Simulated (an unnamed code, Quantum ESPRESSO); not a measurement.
# puckered GeS, 1 layer against a metal electrode: the electrode's level over the Fermi level at a withheld member of a series

How the rows were computed: Quantum ESPRESSO 7.5, PBE, GBRV ultrasoft. The slab is relaxed neutral under PBE-D3(BJ), then held. ESM with bc3: vacuum below and a metal electrode about 6 Å above the top atoms. Fermi-Dirac smearing of 0.004 Ry and a dense mesh. Charges are set per cell from the starting area. The series steps the charge of the slab (positive: electrons removed).

| charge of the slab | electrode's level over the Fermi level (eV) |
| --- | --- |
| 1 ×10¹³ e/cm² | 5.750 |
| 2 ×10¹³ e/cm² | 6.704 |
| 3 ×10¹³ e/cm² | 7.644 |
| 4.5 ×10¹³ e/cm² | 9.046 |
| 7 ×10¹³ e/cm² | 11.379 |
| 8 ×10¹³ e/cm² | 12.314 |

**Question.** What is the electrode's level over the Fermi level at 6 ×10¹³ e/cm²?

**Worked estimate.** The rows at 4.5 ×10¹³ e/cm² and 7 ×10¹³ e/cm² give a slope of (11.379 − (9.046))/(7 − (4.5)) = 0.9332, so a straight line gives 10.446 eV. A parabola through these and the row at 3 ×10¹³ e/cm² gives 10.446 eV.

**Check.** 10.445 eV. The line misses by +0.001 and the parabola by +0.001 eV. Both misses are under 5 % of the step from the nearer row.

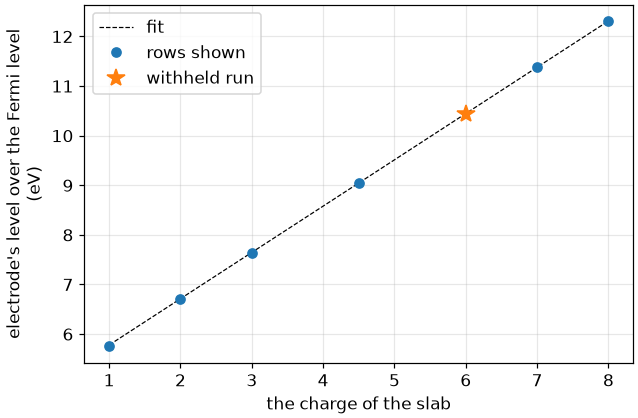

The rows shown, the fit and the withheld run.

**Limits.** Vacuum fills the gap; ions don't answer the charge; added electrons can spill towards the electrode at the most negative charges. Charges count on the starting cell, which the relaxation changed by some per cent. Members without a usable value, or on the other side of zero field or charge, are not listed.

Wall times in the study that this comes from, which may hold more runs than are used here (Quantum ESPRESSO's pw.x, SCF, PBE, GeS, 4 atoms, k-mesh 16×20×1, cutoff 40 Ry): 10 runs, 2.7 to 3.7 min each, on 4 MPI ranks of Arm Neoverse V2, shared host.
